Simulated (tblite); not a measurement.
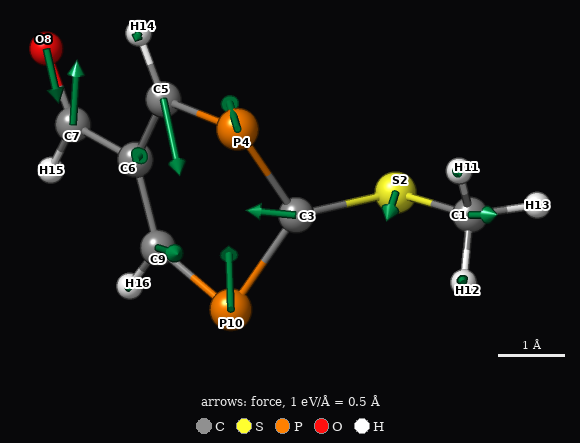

Starting geometry of C$_{6}$H$_{6}$OP$_{2}$S with the computed forces as green arrows. Style: ball-and-stick. Shown at a tilt.

All numbers below come from GFN2-xTB geometry optimisation, gas phase in tblite. 

What follows when this structure is relaxed?

Answer. It isn't relaxed: the largest force vector, on P10, is 3.19 eV/Å. The final displacements have little in common with the starting forces (cosine between the two patterns 0.24). The energy falls by 60.8 kcal/mol in 168 geometry steps. The atom that moves furthest after the best rigid fit is H12 (1.79 Å). Largest moves by element: H 1.79 Å, S 1.55 Å, P 1.27 Å, O 0.84 Å, C 0.75 Å. Among the contacts that change: C9–P10 1.855 → 1.723 Å, C3–P10 1.832 → 1.761 Å, C3–P4 1.822 → 1.757 Å, C5–C6 1.418 → 1.389 Å. Among the angles between lasting bonds that change: P4–C3–P10 116.1° → 130.6°, S2–C3–P10 119.2° → 110.5°, C3–P10–C9 95.9° → 102.8°. Among other motions, torsion angles change about S2–C3 by about 80°, C3–P4 by about 75°, C3–P10 by about 75°.

The GFN2-xTB geometry optimisation behind this (16 atoms in its input) took 1.8 s on one thread of Arm Neoverse V1, with a peak memory of 0.18 GiB. The host was shared with other jobs.
